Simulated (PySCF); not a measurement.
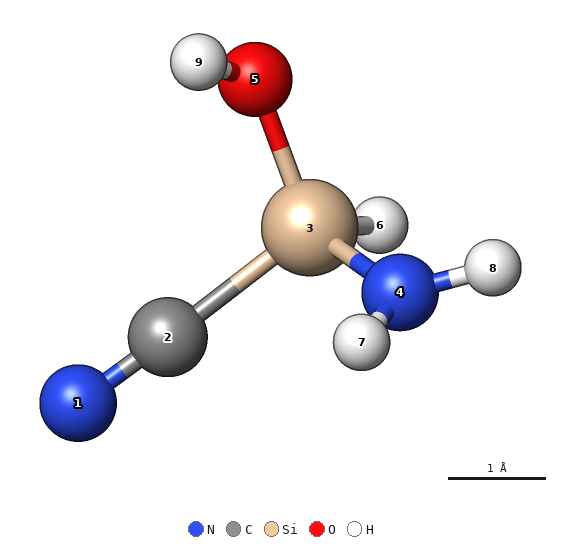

**Figure 1.** The structure as given in the input (ball-and-stick view, seen at a tilt; atoms are numbered from 1 in the order of the input).

## Core-level calculation, with input and output: CH₄N₂OSi

CH₄N₂OSi, computed with delta-SCF UKS PBE0, pcX-2 on the ionised atom, pcseg-1 elsewhere, spin-free X2C (PySCF 2.14.0).

Figures and captions count atoms from 1; the log counts them from 0 in places.

### Input file
```
{"job": {"kind": "xps", "xc": "PBE0"}, "charge": 0, "multiplicity": 1}
N      2.717546    -0.146603    -0.786171
C      1.685351    -0.032180    -0.270061
Si     0.003191     0.185099     0.514907
N     -0.914027    -1.078276    -0.170726
O     -0.474914     1.747001     0.247530
H      0.083046     0.072289     1.985112
H     -0.727383    -1.456177    -1.091101
H     -1.810879    -1.368629     0.198390
H     -0.504257     2.060853    -0.661431
```

The first line tells a small driver script what to run in PySCF; the rest is the geometry in Å.

Hardware: 1 CPU thread, shared host.

Command:
```bash
OMP_NUM_THREADS=1 python <driver script> task.json out
```

### The program's output
```
ground state, core basis on atom 0 (N), 125 functions
  cycle   1  E = -514.95687968  |g| = 7.50e-01
  cycle   2  E = -514.73896907  |g| = 1.28e+00
  cycle   3  E = -515.05913565  |g| = 2.30e-01
  cycle   4  E = -515.06906644  |g| = 8.38e-02
  cycle   5  E = -515.07048954  |g| = 2.13e-02
  cycle   6  E = -515.07057931  |g| = 5.78e-03
  cycle   7  E = -515.07058537  |g| = 1.37e-03
  cycle   8  E = -515.07058590  |g| = 1.80e-04
  E(ground) = -515.07083596 Eh
hole in N 1s of atom 0
  cycle   1  E = -499.49697768  |g| = 1.85e+00
  cycle   2  E = -497.16432116  |g| = 2.52e+00
[... 73 cycles left out ...]
  cycle   6  E = -515.08988759  |g| = 3.05e-04
  E(ground) = -515.08980987 Eh
hole in O 1s of atom 4
  cycle   1  E = -494.49869939  |g| = 2.23e+00
  cycle   2  E = -494.30899216  |g| = 2.01e+00
  cycle   3  E = -495.25825699  |g| = 3.69e-01
  cycle   4  E = -495.24844857  |g| = 3.62e-01
  cycle   5  E = -495.30480706  |g| = 8.20e-02
  cycle   6  E = -495.30752395  |g| = 2.42e-02
  cycle   7  E = -495.30777613  |g| = 3.15e-03
  cycle   8  E = -495.30778120  |g| = 1.12e-03
  cycle   9  E = -495.30778301  |g| = 2.98e-04
  E(ion) = -495.30763529 Eh   <S^2> = 0.7579   hole on atom = 1.000   binding energy = 538.300 eV
```

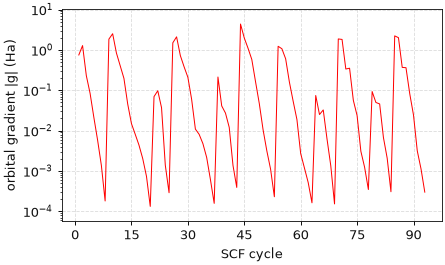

**Figure 2.** Convergence of the self-consistent field: orbital gradient |g| against the SCF cycle. All cycles printed in the log are drawn one after another.

### Summary

```tsv
quantity	value
outcome	converged
wall time	24 s
peak memory	0.55 GiB
```

Hardware: one thread of Arm Neoverse V2. The machine was shared with other jobs.
